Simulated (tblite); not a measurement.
# C₈H₁₄: geometry relaxation

System: C₈H₁₄.
Method: GFN2-xTB geometry optimisation, gas phase (tblite 0.8.0).

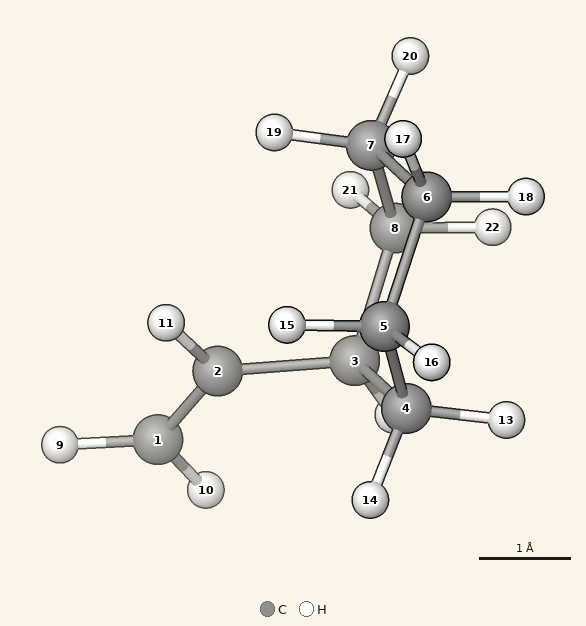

Fig. 1: The structure as given in the input (ball-and-stick view, seen at a tilt; atoms are numbered from 1 in the order of the input). Bond lengths as drawn: C–C 1.35 to 1.55 Å and C–H 1.08 to 1.12 Å.

Input file:
```
{"job": {"xc": "GFN2-xTB", "basis": "xTB", "kind": "relax"}, "charge": 0, "multiplicity": 1}
C      3.039400     0.114600    -0.510800
C      1.688100     0.109200    -0.586000
C      0.799600    -0.075400     0.628500
C     -0.061400    -1.339700     0.497100
C     -1.196200    -1.227300    -0.504600
C     -2.069000    -0.001800    -0.246100
C     -1.235000     1.280900    -0.178500
C     -0.095100     1.166700     0.847900
H      3.634500     0.244700    -1.405100
H      3.554100    -0.001900     0.435800
H      1.220300     0.226500    -1.551600
H      1.419000    -0.184900     1.518600
H     -0.503000    -1.567100     1.498300
H      0.574900    -2.207300     0.245200
H     -0.787100    -1.160300    -1.524700
H     -1.818100    -2.127400    -0.463400
H     -2.821400     0.095600    -1.025500
H     -2.602500    -0.142900     0.703300
H     -0.827800     1.508000    -1.160600
H     -1.879200     2.120300     0.102800
H      0.497900     2.085000     0.829500
H     -0.542300     1.104000     1.849300
```

The first line tells a small driver script what to run in tblite; the rest is the geometry in Å.

Run on 1 CPU thread, shared host.

Command:
```bash
OMP_NUM_THREADS=1 python <driver script> task.json out
```

Output:
```
step      E/eV     max force
  0    -659.96325    1.879
  1    -660.00242    1.621
  2    -660.02530    0.262
  3    -660.03060    0.230
  4    -660.03770    0.158
  5    -660.03943    0.159
  6    -660.04221    0.109
  7    -660.04364    0.103
  8    -660.04494    0.095
  9    -660.04574    0.093
 10    -660.04665    0.091
 11    -660.04783    0.106
 12    -660.04939    0.115
 13    -660.05089    0.103
 14    -660.05190    0.069
 15    -660.05248    0.063
 16    -660.05295    0.057
 17    -660.05339    0.048
 18    -660.05375    0.032
 19    -660.05375    0.032
 20    -660.05389    0.028
 21    -660.05408    0.041
 22    -660.05413    0.031
 23    -660.05421    0.040
 24    -660.05440    0.023
 25    -660.05447    0.021
 26    -660.05458    0.018
 27    -660.05463    0.017
 28    -660.05467    0.015
 29    -660.05471    0.015
 30    -660.05475    0.018
 31    -660.05479    0.017
 32    -660.05482    0.009
 33    -660.05484    0.009
 34    -660.05486    0.012
 35    -660.05488    0.011
 36    -660.05489    0.008
 37    -660.05490    0.007
 38    -660.05491    0.010
 39    -660.05492    0.010
 40    -660.05493    0.007
 41    -660.05494    0.006
 42    -660.05495    0.007
 43    -660.05496    0.009
 44    -660.05497    0.007
 45    -660.05497    0.004
 46    -660.05498    0.004
 47    -660.05498    0.005
 48    -660.05499    0.004
 49    -660.05499    0.003
```

Trajectory as extended XYZ (Å, eV, eV/Å), 5 of the 12 frames kept, from step=0 to step=49:
```
22
Properties=species:S:1:pos:R:3:forces:R:3 step=0 energy=-659.96325
C     3.0394    0.1146   -0.5108   -1.7980   0.0260  -0.1530
C     1.6881    0.1092   -0.5860    1.7500  -0.1280   0.6710
C     0.7996   -0.0754    0.6285   -0.1440   0.3860  -0.6550
C    -0.0614   -1.3397    0.4971   -0.1130  -0.5300   0.8210
C    -1.1962   -1.2273   -0.5046    0.0030   0.1620  -0.5800
C    -2.0690   -0.0018   -0.2461    0.0840   0.0720   0.4010
C    -1.2350    1.2809   -0.1785    0.0970  -0.1110   0.2420
C    -0.0951    1.1667    0.8479   -0.3860  -0.1380   0.0050
H     3.6345    0.2447   -1.4051   -0.0080  -0.0330   0.2470
H     3.5541   -0.0019    0.4358   -0.0850   0.0280  -0.2700
H     1.2203    0.2265   -1.5516   -0.1070  -0.0020   0.1050
H     1.4190   -0.1849    1.5186    0.2330  -0.0250  -0.0110
H    -0.5030   -1.5671    1.4983    0.2380   0.2140  -0.5340
H     0.5749   -2.2073    0.2452   -0.1350   0.3610   0.0160
H    -0.7871   -1.1603   -1.5247   -0.0540  -0.0270   0.2240
H    -1.8181   -2.1274   -0.4634    0.0900   0.0440   0.0050
H    -2.8214    0.0956   -1.0255   -0.0650  -0.0180  -0.1170
H    -2.6025   -0.1429    0.7033    0.1170   0.0710  -0.0700
H    -0.8278    1.5080   -1.1606    0.0930  -0.0530  -0.1290
H    -1.8792    2.1203    0.1028    0.0340  -0.0630  -0.0090
H     0.4979    2.0850    0.8295    0.1030  -0.1370  -0.0780
H    -0.5423    1.1040    1.8493    0.0540  -0.0960  -0.1300
22
Properties=species:S:1:pos:R:3:forces:R:3 step=13 energy=-660.05089
C     2.9944    0.1160   -0.5128   -0.0220   0.0060  -0.0150
C     1.6774    0.1057   -0.5767   -0.0530  -0.0180   0.0460
C     0.7975   -0.0701    0.6216   -0.0980  -0.0080   0.0310
C    -0.0634   -1.3373    0.5125   -0.0500  -0.0230   0.0010
C    -1.1821   -1.2130   -0.5194   -0.0120   0.0160  -0.0410
C    -2.0622   -0.0003   -0.2327    0.0040  -0.0040   0.0400
C    -1.2208    1.2710   -0.1858   -0.0110   0.0070  -0.0170
C    -0.1035    1.1524    0.8477   -0.0380   0.0190   0.0070
H     3.6095    0.2422   -1.3851    0.0630   0.0090  -0.0520
H     3.5086   -0.0015    0.4262    0.0600  -0.0040   0.0140
H     1.1749    0.2248   -1.5246    0.0090   0.0070  -0.0410
H     1.4442   -0.1762    1.5016    0.0060  -0.0070  -0.0300
H    -0.5129   -1.5325    1.4901    0.0220  -0.0130  -0.0090
H     0.5782   -2.1848    0.2586   -0.0200  -0.0020   0.0300
H    -0.7590   -1.1223   -1.5211    0.0270  -0.0040  -0.0060
H    -1.7909   -2.1208   -0.5005    0.0260   0.0070  -0.0100
H    -2.8374    0.0917   -0.9987    0.0510  -0.0080   0.0140
H    -2.5644   -0.1363    0.7276    0.0080  -0.0080   0.0430
H    -0.8001    1.4656   -1.1730    0.0400  -0.0130  -0.0230
H    -1.8564    2.1218    0.0704    0.0020   0.0160   0.0010
H     0.5108    2.0556    0.8324   -0.0120   0.0140   0.0170
H    -0.5529    1.0677    1.8407   -0.0010   0.0100   0.0000
22
Properties=species:S:1:pos:R:3:forces:R:3 step=26 energy=-660.05458
C     2.9894    0.1169   -0.5174   -0.0160   0.0020  -0.0060
C     1.6706    0.1047   -0.5738    0.0170  -0.0050   0.0040
C     0.7887   -0.0710    0.6258    0.0050   0.0030  -0.0040
C    -0.0705   -1.3400    0.5164    0.0050   0.0080   0.0040
C    -1.1786   -1.2105   -0.5245    0.0090   0.0010  -0.0020
C    -2.0579   -0.0008   -0.2262    0.0020   0.0000   0.0030
C    -1.2175    1.2711   -0.1901    0.0080   0.0020  -0.0030
C    -0.1100    1.1543    0.8530    0.0050  -0.0040  -0.0010
H     3.6007    0.2446   -1.3952   -0.0020  -0.0010   0.0020
H     3.5178   -0.0009    0.4157   -0.0020   0.0030  -0.0150
H     1.1741    0.2248   -1.5264   -0.0060   0.0000   0.0150
H     1.4422   -0.1784    1.5003   -0.0160  -0.0020   0.0020
H    -0.5247   -1.5334    1.4916    0.0010  -0.0060   0.0010
H     0.5728   -2.1885    0.2713   -0.0100  -0.0010   0.0100
H    -0.7425   -1.1093   -1.5196   -0.0020   0.0040  -0.0120
H    -1.7857   -2.1190   -0.5219    0.0090  -0.0010  -0.0020
H    -2.8386    0.0892   -0.9847   -0.0030  -0.0010   0.0050
H    -2.5449   -0.1387    0.7423   -0.0070  -0.0030   0.0020
H    -0.7833    1.4504   -1.1749    0.0030  -0.0020  -0.0100
H    -1.8520    2.1276    0.0502    0.0060   0.0020   0.0000
H     0.5055    2.0571    0.8442   -0.0060   0.0000   0.0080
H    -0.5659    1.0692    1.8429    0.0010   0.0010  -0.0020
22
Properties=species:S:1:pos:R:3:forces:R:3 step=35 energy=-660.05488
C     2.9898    0.1173   -0.5203   -0.0110   0.0010  -0.0010
C     1.6710    0.1041   -0.5702    0.0050  -0.0020   0.0030
C     0.7891   -0.0714    0.6292   -0.0020   0.0010  -0.0010
C    -0.0713   -1.3397    0.5175    0.0010   0.0030   0.0020
C    -1.1768   -1.2094   -0.5263    0.0050  -0.0010   0.0010
C    -2.0572   -0.0008   -0.2262    0.0030  -0.0010   0.0020
C    -1.2156    1.2706   -0.1919    0.0030   0.0000   0.0000
C    -0.1103    1.1542    0.8537   -0.0020  -0.0030   0.0010
H     3.5960    0.2455   -1.4016   -0.0030   0.0000   0.0010
H     3.5246    0.0003    0.4090   -0.0060   0.0000  -0.0040
H     1.1703    0.2244   -1.5205   -0.0010   0.0000   0.0050
H     1.4381   -0.1795    1.5067    0.0030   0.0010  -0.0070
H    -0.5287   -1.5328    1.4914    0.0000   0.0010  -0.0020
H     0.5706   -2.1903    0.2758   -0.0020   0.0060   0.0020
H    -0.7409   -1.1055   -1.5214    0.0050   0.0010   0.0000
H    -1.7818   -2.1194   -0.5262    0.0000   0.0020  -0.0020
H    -2.8403    0.0889   -0.9823    0.0040   0.0000  -0.0010
H    -2.5424   -0.1394    0.7432   -0.0030   0.0010   0.0020
H    -0.7805    1.4472   -1.1770    0.0030  -0.0010  -0.0020
H    -1.8485    2.1289    0.0461    0.0010  -0.0010  -0.0010
H     0.5039    2.0579    0.8484   -0.0010  -0.0070   0.0000
H    -0.5694    1.0683    1.8421   -0.0010   0.0000   0.0010
22
Properties=species:S:1:pos:R:3:forces:R:3 step=49 energy=-660.05499
C     2.9857    0.1178   -0.5231    0.0020   0.0000   0.0000
C     1.6671    0.1038   -0.5702    0.0010   0.0010  -0.0020
C     0.7883   -0.0718    0.6312    0.0010   0.0000  -0.0010
C    -0.0717   -1.3400    0.5202    0.0000   0.0000   0.0010
C    -1.1744   -1.2091   -0.5264    0.0000   0.0010   0.0000
C    -2.0553   -0.0007   -0.2270    0.0000   0.0010   0.0000
C    -1.2133    1.2704   -0.1923    0.0010   0.0000   0.0010
C    -0.1108    1.1535    0.8561    0.0000  -0.0010   0.0010
H     3.5902    0.2462   -1.4054   -0.0010   0.0000  -0.0010
H     3.5215    0.0007    0.4053    0.0020   0.0000   0.0000
H     1.1646    0.2243   -1.5193   -0.0030   0.0000  -0.0010
H     1.4400   -0.1796    1.5067   -0.0010   0.0000   0.0000
H    -0.5310   -1.5324    1.4932   -0.0020   0.0010   0.0020
H     0.5705   -2.1906    0.2803    0.0000   0.0000   0.0000
H    -0.7349   -1.1028   -1.5197    0.0000  -0.0030  -0.0010
H    -1.7792   -2.1189   -0.5303    0.0010   0.0000   0.0020
H    -2.8375    0.0890   -0.9840    0.0020   0.0000  -0.0020
H    -2.5416   -0.1389    0.7420   -0.0010   0.0000  -0.0010
H    -0.7751    1.4446   -1.1766   -0.0010   0.0020   0.0000
H    -1.8458    2.1298    0.0425    0.0000  -0.0010   0.0010
H     0.5041    2.0566    0.8526   -0.0010  -0.0010   0.0000
H    -0.5718    1.0673    1.8434   -0.0010  -0.0010   0.0010
```

Summary:

- outcome: converged
- total energy: −660.0550 eV
- peak memory: 0.18 GiB

The GFN2-xTB geometry optimisation behind this (22 atoms in its input) took 0.33 s of wall time on one thread of Arm Neoverse V1. The machine was shared, so the time is rough.
